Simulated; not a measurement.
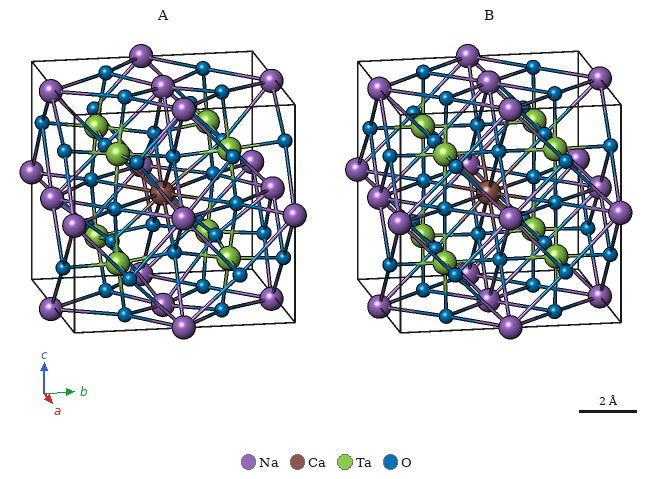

Two geometries of a defect cell of composition Na6CaTa8O24, drawn at one scale. One is the start of a relaxation, the other its converged end. Style: ball-and-stick. Shown: the cell of the calculation, slightly off an axis.

These are results of an electronic-structure code, DFT, PBEsol, PAW, plane waves, not measurements. (plane-wave cutoff 420 eV; k-point mesh 1 × 1 × 1; mesh shifted by (0.25, 0.25, 0.25); no spin polarisation; atoms relaxed in a fixed cell; force threshold 0.03 eV/Å; at most 80 steps)

Which of the two is the end point?

Answer. Structure A is the relaxed one. After 14 geometry steps the energy has fallen by 1.221 eV per cell of the calculation. Largest force component: 2.8 eV/Å at the start, 0.025 eV/Å at the end. The largest moves, 0.35 Å, are those of O atoms. Largest moves by element: O 0.35 Å, Na 0.16 Å, Ta 0.08 Å, Ca 0.03 Å. The cell stays as it was. Some distances before and after: Na–O 2.737 → 3.131 Å, Na–O 2.830 → 3.221 Å, Na–O 2.754 → 3.145 Å, Na–O 2.811 → 3.175 Å. Bond angles that change, for instance: Ta–O–Ta 179.4° → 158.6°, Ta–O–Ta 178.5° → 158.2°, Ta–O–Ta 177.8° → 158.8°.

Limits of the set-up: the periodic images lie only 7.9 Å apart, so the values are limited by the cell's size.

Time and hardware: the PBEsol relaxation behind this (39 atoms in its input) took 44 s of wall time on 7 threads of Arm Neoverse V2. The command was `dft run in.yaml --threads 7 --pin off --max-ram 13300MiB --runs-dir r --events-out ev --progress --plain`. The host was shared, and the program was a development build.
